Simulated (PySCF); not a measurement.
**C2H11N2Si2−: a tour of settings**

Which settings matter for C2H11N2Si2− (`CN(C)[SiH2][N-][SiH3]`)?

The runs use PySCF 2.14.0, with density-fitted response routines of our own; the level of theory stands in each step. All values are computed, except where a source is named. Atoms are numbered from 0 throughout.

## Step 1: Starting geometry

17 atoms, charge -1, multiplicity 1; geometry from: GFN2-xTB.

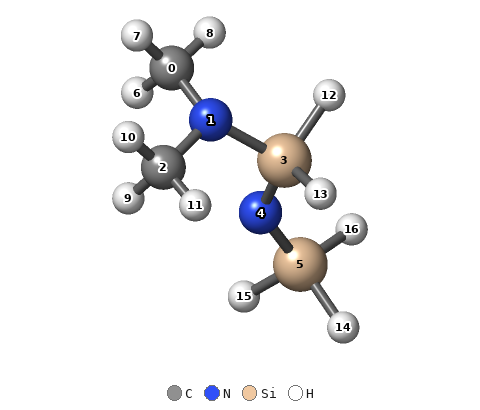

The starting geometry (carbon grey, nitrogen blue, silicon light orange, hydrogen white), atoms numbered.

## Step 2: Indirect couplings: PBE0/def2-SVP in acetone

Job settings and geometry (Å):

```
{"job": {"kind": "j", "xc": "PBE0", "basis": "def2-SVP", "solvent": "acetone"}, "charge": -1, "multiplicity": 1}
C     -1.929781     0.802903     0.512367
N     -1.357406    -0.430629     0.077459
C     -1.606464    -0.660046    -1.309498
Si     0.282642    -0.761423     0.630954
N      1.412229     0.283948    -0.007165
Si     3.061337     0.536672     0.083692
H     -1.519549     1.677716    -0.020191
H     -3.020921     0.799160     0.355535
H     -1.730132     0.931354     1.574161
H     -1.175548     0.121584    -1.958061
H     -2.690335    -0.696445    -1.506910
H     -1.167376    -1.613702    -1.595030
H      0.049142    -0.769605     2.108381
H      0.366928    -2.217005     0.296139
H      3.964071    -0.564518    -0.379161
H      3.411580     1.696962    -0.782015
H      3.642584     0.875105     1.422061
```

Level: PBE0/def2-SVP indirect spin-spin coupling, non-relativistic, IEF-PCM acetone.

Started as:

```
OMP_NUM_THREADS=1 python probes_run.py task.json out
```

The driver reads the jobs from task.json and runs them one after another.

What it wrote:

```text
coarse grid: 14368 points
cycle   1  E = -770.4349829822  dE =  2.537e-01  |g| = 7.256e-01  |ddm| = 3.916e+00
cycle   2  E = -770.1370728808  dE =  2.979e-01  |g| = 1.278e+00  |ddm| = 3.014e+00
cycle   3  E = -770.5637791119  dE = -4.267e-01  |g| = 1.273e-01  |ddm| = 2.193e+00
cycle   4  E = -770.5666617607  dE = -2.883e-03  |g| = 7.254e-02  |ddm| = 2.104e-01
cycle   5  E = -770.5678545873  dE = -1.193e-03  |g| = 1.250e-02  |ddm| = 8.447e-02
cycle   6  E = -770.5678871305  dE = -3.254e-05  |g| = 3.655e-03  |ddm| = 1.381e-02
cycle   7  E = -770.5678901370  dE = -3.006e-06  |g| = 4.928e-04  |ddm| = 3.445e-03
final grid: 127344 points
cycle   8  E = -770.6587704372  dE = -1.678e-05  |g| = 7.495e-03  |ddm| = 2.380e-02
cycle   9  E = -770.6587591171  dE =  1.132e-05  |g| = 1.021e-02  |ddm| = 1.976e-02
cycle  10  E = -770.6587842828  dE = -2.517e-05  |g| = 1.447e-03  |ddm| = 1.219e-02
cycle  11  E = -770.6587847762  dE = -4.935e-07  |g| = 1.887e-04  |ddm| = 1.686e-03
cycle  12  E = -770.6587847824  dE = -6.161e-09  |g| = 1.004e-04  |ddm| = 2.798e-04
cycle  13  E = -770.6587847845  dE = -2.104e-09  |g| = 1.229e-05  |ddm| = 9.991e-05
cycle  14  E = -770.6587847845  dE = -3.774e-11  |g| = 1.558e-06  |ddm| = 1.813e-05
converged SCF energy = -770.6587847845

Indirect spin-spin couplings (Hz)
  i      j    bonds     total        FC       PSO       DSO        SD
  0 C    1 N    1    -22.029   -21.719     0.226    -0.108    -0.428
  0 C    2 C    2     -1.427    -1.196    -0.221    -0.010         -
  0 C    3 Si   2      0.320     0.133     0.122     0.005     0.060
  0 C    4 N    3     -0.376    -0.375     0.001    -0.004     0.001
  0 C    5 Si   4      0.337     0.334    -0.023     0.030    -0.004
  0 C    6 H    1    164.817   163.448     0.499     0.870         -
  0 C    7 H    1    175.245   173.887     0.531     0.828         -
  0 C    8 H    1    174.488   173.114     0.514     0.860         -
  0 C    9 H    3      1.876     1.859     0.013     0.004         -
  0 C   10 H    3      1.913     1.908    -0.002     0.006         -
  0 C   11 H    3     12.727    12.914     0.357    -0.543         -
  0 C   12 H    3      2.042     2.004    -0.019     0.057         -
  0 C   13 H    3      4.513     4.786     0.168    -0.441         -
  1 N    2 C    1    -22.006   -21.696     0.226    -0.108    -0.428
  1 N    3 Si   1     19.387    20.549    -1.595     0.058     0.375
  1 N    4 N    2      3.882     3.750     0.060    -0.000     0.072
  1 N    5 Si   3      2.409     2.375    -0.010    -0.019     0.063
  1 N    6 H    2      0.252     0.477    -0.277     0.035     0.017
  1 N    7 H    2     -0.391    -0.184    -0.229     0.025    -0.003
  1 N    8 H    2     -0.349    -0.151    -0.189    -0.004    -0.005
  1 N    9 H    2      0.246     0.471    -0.277     0.035     0.017
  1 N   10 H    2     -0.402    -0.195    -0.229     0.025    -0.003
  1 N   11 H    2     -0.353    -0.156    -0.189    -0.004    -0.005
  1 N   12 H    2     -6.417    -6.563     0.163    -0.030     0.013
  1 N   13 H    2     -6.387    -6.533     0.163    -0.031     0.013
  1 N   15 H    4      0.152     0.110    -0.020     0.067    -0.005
  2 C    3 Si   2      0.298     0.111     0.122     0.005     0.060
  2 C    4 N    3     -0.390    -0.388     0.001    -0.004     0.001
  2 C    5 Si   4      0.332     0.329    -0.023     0.030    -0.004
  2 C    6 H    3      1.878     1.861     0.013     0.004         -
  2 C    7 H    3      1.922     1.917    -0.002     0.007         -
  2 C    8 H    3     12.727    12.914     0.357    -0.543         -
  2 C    9 H    1    164.774   163.404     0.499     0.871         -
  2 C   10 H    1    175.280   173.922     0.531     0.828         -
  2 C   11 H    1    174.432   173.057     0.514     0.861         -
  2 C   12 H    3      4.539     4.812     0.167    -0.441         -
  2 C   13 H    3      2.109     2.070    -0.021     0.060         -
  3 Si   4 N    1     23.668    26.867    -3.227     0.052    -0.024
  3 Si   5 Si   2      5.234     4.853     0.583    -0.029    -0.173
  3 Si   6 H    3     -0.483    -0.542    -0.004     0.048     0.014
  3 Si   7 H    3     -8.747    -8.796    -0.223     0.312    -0.040
  3 Si   8 H    3     -1.813    -1.881     0.114    -0.102     0.057
  3 Si   9 H    3     -0.476    -0.535    -0.004     0.048     0.015
  3 Si  10 H    3     -8.746    -8.796    -0.222     0.312    -0.039
  3 Si  11 H    3     -1.829    -1.897     0.114    -0.104     0.057
  3 Si  12 H    1   -150.800  -151.166     0.761    -0.431     0.035
  3 Si  13 H    1   -150.673  -151.039     0.761    -0.431     0.036
  3 Si  14 H    3      0.266     0.180    -0.004     0.097    -0.007
  3 Si  15 H    3    -10.624   -10.588    -0.230     0.263    -0.069
  3 Si  16 H    3      0.257     0.171    -0.003     0.096    -0.007
  4 N    5 Si   1     20.887    24.054    -3.178     0.040    -0.029
  4 N    6 H    4     -0.232    -0.168     0.046    -0.109    -0.000
  4 N    7 H    4      0.177     0.144    -0.069     0.104    -0.002
  4 N    9 H    4     -0.239    -0.176     0.046    -0.109    -0.000
  4 N   10 H    4      0.175     0.142    -0.069     0.105    -0.002
  4 N   12 H    2     -5.432    -5.700     0.101     0.133     0.034
  4 N   13 H    2     -5.455    -5.722     0.101     0.132     0.034
  4 N   14 H    2     -3.560    -3.728    -0.004     0.139     0.033
  4 N   15 H    2    -12.116   -12.242     0.053     0.074    -0.001
  4 N   16 H    2     -3.557    -3.725    -0.003     0.139     0.033
  5 Si   6 H    5     -0.156    -0.137    -0.056     0.042    -0.005
  5 Si   7 H    5     -0.216    -0.247    -0.140     0.181    -0.010
  5 Si   9 H    5     -0.156    -0.136    -0.056     0.042    -0.005
  5 Si  10 H    5     -0.212    -0.243    -0.140     0.181    -0.010
  5 Si  12 H    3      0.488     0.435    -0.075     0.130    -0.003
  5 Si  13 H    3      0.489     0.437    -0.075     0.130    -0.003
  5 Si  14 H    1   -143.007  -143.221     0.457    -0.242    -0.001
  5 Si  15 H    1   -152.773  -153.118     0.584    -0.245     0.006
  5 Si  16 H    1   -142.821  -143.035     0.455    -0.242     0.001
  6 H    7 H    2     -9.897    -9.600     1.772    -2.068         -
  6 H    8 H    2    -11.650   -11.398     1.795    -2.047         -
  6 H    9 H    4      1.325     0.790    -0.898     1.433         -
  6 H   10 H    4      1.140     1.263     0.497    -0.620         -
  6 H   11 H    4     -1.010    -0.502     1.209    -1.717         -
  6 H   12 H    4     -0.439    -0.141     0.486    -0.785         -
  6 H   13 H    4     -1.083    -0.134     0.768    -1.718         -
  6 H   14 H    6     -0.453    -0.002     0.231    -0.682         -
  6 H   16 H    6     -0.179     0.028     0.061    -0.267         -
  7 H    8 H    2    -12.558   -12.174     1.865    -2.249         -
  7 H    9 H    4      1.139     1.262     0.497    -0.620         -
  7 H   10 H    4      0.877     0.368    -0.978     1.487         -
  7 H   11 H    4     -0.427     0.067     1.197    -1.691         -
  7 H   12 H    4     -0.151     0.112     0.692    -0.954         -
  7 H   13 H    4      0.172     0.770     0.823    -1.421         -
  7 H   14 H    6     -0.415     0.005     0.453    -0.873         -
  7 H   15 H    6     -0.239     0.019     0.384    -0.642         -
  7 H   16 H    6     -0.273     0.045     0.410    -0.729         -
  8 H    9 H    4     -1.011    -0.503     1.209    -1.717         -
  8 H   10 H    4     -0.427     0.067     1.197    -1.691         -
  8 H   11 H    4      1.052     1.659     1.427    -2.034         -
  8 H   12 H    4      0.607    -0.316    -1.015     1.938         -
  8 H   13 H    4     -0.257     0.684     0.502    -1.444         -
  8 H   14 H    6     -0.487     0.001     0.291    -0.779         -
  8 H   15 H    6     -0.248    -0.000     0.179    -0.427         -
  9 H   10 H    2     -9.892    -9.596     1.772    -2.068         -
  9 H   11 H    2    -11.655   -11.405     1.793    -2.044         -
  9 H   12 H    4     -1.085    -0.132     0.768    -1.721         -
  9 H   13 H    4     -0.437    -0.142     0.485    -0.779         -
  9 H   14 H    6     -0.179     0.028     0.061    -0.268         -
  9 H   16 H    6     -0.452    -0.001     0.231    -0.682         -
 10 H   11 H    2    -12.563   -12.180     1.865    -2.248         -
 10 H   12 H    4      0.176     0.775     0.823    -1.422         -
 10 H   14 H    6     -0.273     0.046     0.410    -0.729         -
 10 H   15 H    6     -0.240     0.019     0.384    -0.643         -
 10 H   16 H    6     -0.413     0.007     0.453    -0.873         -
 11 H   12 H    4     -0.252     0.690     0.500    -1.441         -
 11 H   13 H    4      0.604    -0.330    -1.027     1.961         -
 11 H   15 H    6     -0.250    -0.000     0.180    -0.429         -
 11 H   16 H    6     -0.487     0.001     0.291    -0.779         -
 12 H   13 H    2      7.660     8.484     0.159    -0.983         -
 12 H   14 H    4     -0.440     0.133     0.236    -0.810         -
 12 H   15 H    4     -0.689     0.124     0.392    -1.205         -
 12 H   16 H    4      0.469     0.406    -0.077     0.141         -
 13 H   14 H    4      0.472     0.411    -0.076     0.136         -
 13 H   15 H    4     -0.683     0.130     0.392    -1.204         -
 13 H   16 H    4     -0.439     0.135     0.237    -0.811         -
 14 H   15 H    2      2.967     4.058     0.424    -1.515         -
 14 H   16 H    2      4.514     5.416     0.387    -1.289         -
 15 H   16 H    2      2.958     4.050     0.424    -1.516         -
```

Wall time 37 s (1 thread of Arm Neoverse V2, shared host); peak memory 0.86 GiB.

This basis has no tight s functions, so the Fermi-contact terms are rough.

Couplings of 1 Hz or more, nine at most for each number of bonds, with means over like pairs (isotopes 13C, 1H, 15N, 29Si):

| pair | bonds | J (Hz) | Fermi contact (Hz) | dihedral (°) |
| --- | --- | --- | --- | --- |
| C0–H6 | 1 | 171.5 | 170.1 | – |
| Si3–H12 | 1 | -150.7 | -151.1 | – |
| Si5–H14 | 1 | -146.2 | -146.5 | – |
| Si3–N4 | 1 | 23.7 | 26.9 | – |
| C0–N1 | 1 | -22.0 | -21.7 | – |
| N4–Si5 | 1 | 20.9 | 24.1 | – |
| N1–Si3 | 1 | 19.4 | 20.5 | – |
| H6–H7 | 2 | -11.4 | -11.1 | – |
| H12–H13 | 2 | 7.7 | 8.5 | – |
| N4–H14 | 2 | -6.4 | -6.6 | – |
| N1–H12 | 2 | -6.4 | -6.5 | – |
| N4–H12 | 2 | -5.4 | -5.7 | – |
| Si3–Si5 | 2 | 5.2 | 4.9 | – |
| N1–N4 | 2 | 3.9 | 3.8 | – |
| H14–H15 | 2 | 3.5 | 4.5 | – |
| C0–C2 | 2 | -1.4 | -1.2 | – |
| C0–H9 | 3 | 5.5 | 5.6 | – |
| Si3–H6 | 3 | -3.7 | -3.7 | – |
| Si3–H14 | 3 | -3.4 | -3.4 | – |
| C0–H12 | 3 | 3.3 | 3.4 | – |
| N1–Si5 | 3 | 2.4 | 2.4 | 180 |

The spin-dipole term was solved for some atoms only; pairs without it lack that part.

Quadrupole couplings from the field gradients of the same density:

| atom | isotope | eQq/h (MHz) | η |
| --- | --- | --- | --- |
| N1 | 14N | -4.654 | 0.51 |
| N4 | 14N | 1.688 | 0.62 |

[end of part 1 of 2]
